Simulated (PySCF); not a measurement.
## Electronic structure of C$_{2}$LaN$_{2}$S$_{2}$ (La(NCS)2) in real space

Input file:

```
mol = gto.M(atom='''
La     0.00000    -0.00000    -0.87256
N      2.18117    -0.00000     0.22063
C      3.26031    -0.00000     0.74228
S      4.70055    -0.00000     1.42522
N     -2.18117     0.00000     0.22063
C     -3.26031     0.00000     0.74228
S     -4.70055     0.00000     1.42522''',
    basis={'La': 'lcecp-0-SVP', 'N': 'def2-SVP', 'C': 'def2-SVP', 'S': 'def2-SVP'},
    ecp={'La': 'lcecp-0-SVP'},
    charge=0, spin=0)
mf = dft.RKS(mol, xc='PBE0')
mf.grids.atom_grid = (75, 302)  # f atoms: at least (60, 302), unpruned
mf = mf.density_fit()  # La AutoAux, N def2-universal-JKFIT, C def2-universal-JKFIT, S def2-universal-JKFIT
mf.conv_tol = 1e-09; mf.max_cycle = 55
mf.kernel(dm0)
```

Command:

```sh
OMP_NUM_THREADS=2 python run.py
```

Core potentials replace the inner electrons of La.

The calculation used PySCF 2.14.0, RKS PBE0, La lcecp-0-SVP with ECP47, N def2-SVP, C def2-SVP, S def2-SVP; non-relativistic Hamiltonian with scalar-relativistic core potentials where named; density fitting.

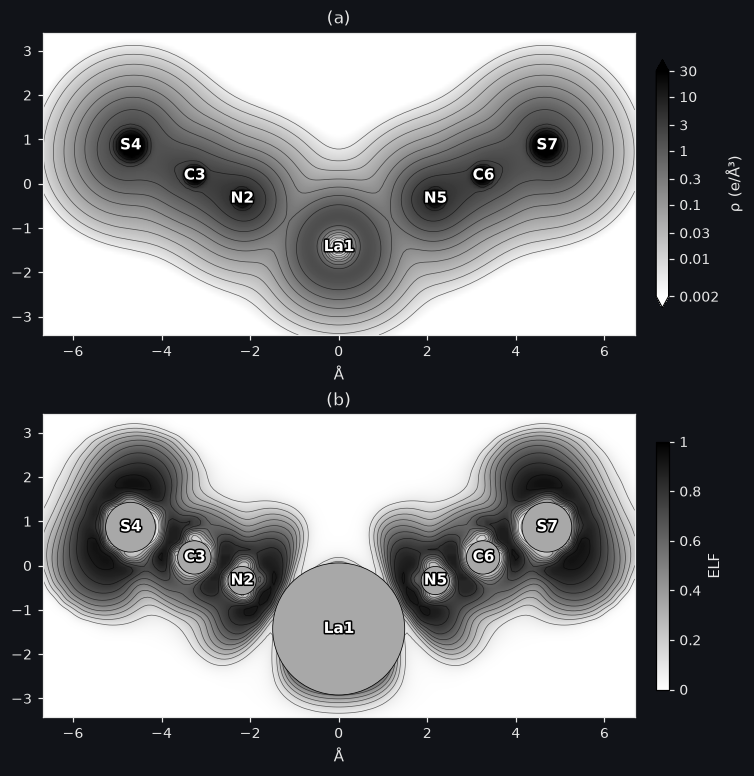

Figure 1. (a) electron density; (b) ELF on the molecular plane. Grey discs cover the atomic cores in the ELF map.

> What do the fields say about this system?

- The section cuts through La, N, C and S sites.
- C–N (1.20 Å): ρ is about 3.1 e/Å³ halfway; the ELF peaks at about 0.85 between the atoms; a short, multiple covalent bond.
- C–S (1.59 Å): the density is about 1.6 e/Å³ at the midpoint; the ELF peaks at about 0.90 between the atoms: a covalent bond.
- La–N (2.44 Å): the density is about 0.4 e/Å³ at the midpoint; the ELF is about 0.20 at the midpoint: an ionic contact with no shared pair.
- The ELF also peaks beside S4 and S7, away from the bonds: lone-pair regions.

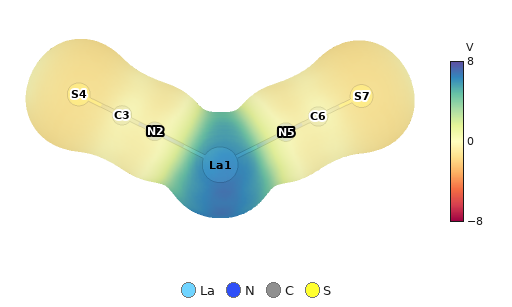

Figure 2. The electrostatic potential painted on the density surface at 0.004 e/bohr³, seen across its widest extent; red is negative and blue positive.

> Where is the surface potential most negative and most positive?

The most negative region (about −1.4 V, or −32 kcal/mol for a unit charge) lies over S4 and S7, the most positive (about +6.9 V, or +159 kcal/mol for a unit charge) over La1.

Time and hardware: the PySCF run behind this (7 atoms in its input) needed 26 s of wall time on 2 threads of Arm Neoverse V1. The host was shared with other jobs, which can slow a run.
